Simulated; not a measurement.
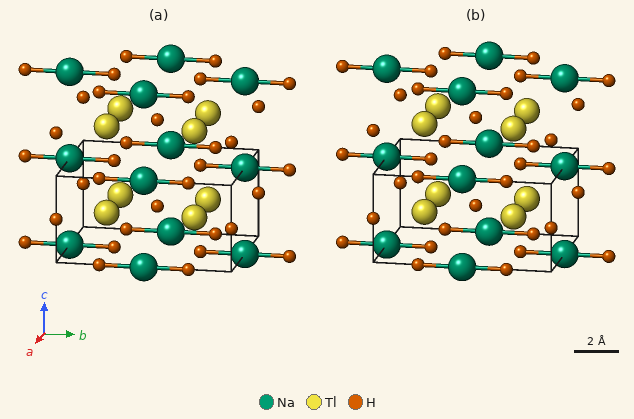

The structure of a crystal of NaTl2H3 (built on the CeAl2Cu3-65 type type) before (left) and after (right) a relaxation, at one scale.

A ball-and-stick model of the conventional cell (2 times the calculation's cell), repeated 1 × 1 × 2 with one cell outlined, seen slightly off an axis. Lengths and directions refer to the drawn axes.

The calculation used DFT, r2SCAN+rVV10, plane waves, PAW. Set-up: plane-wave cutoff 500 eV; k-point mesh 6 × 6 × 6; occupations fermi dirac; smearing width 0.03 eV; no spin polarisation; cell and atoms relaxed; force threshold 0.01 eV/Å; at most 120 steps.

### Describe what moved and what it gained.

Over 3 accepted moves (4 points after the start) the energy falls by 1.6 meV per atom. Largest force component: 0.059 eV/Å at the start, 0.0033 eV/Å at the end. The pressure goes from 0.37 to 0.00 GPa. At 1 point the geometry stayed and the basis and grid were re-selected for the new cell (energy shift of 0.1 meV per atom at most each time). The largest moves relative to the cell, 0.048 Å, are those of H atoms. Tl and Na stay in place. The drawn cell changes as follows: a 6.305 → 6.276 Å (−0.5 %), b 8.217 → 8.340 Å (+1.5 %), c 4.117 → 4.190 Å (+1.8 %); the volume changes by +2.8 %. Near-neighbour distances that change, for instance: H–Na 2.087 → 2.071 Å. The space group stays Cmmm (No. 65). Cost: 72 s on 2 threads of Arm Neoverse V1 (shared host), peak memory 0.81 GiB.
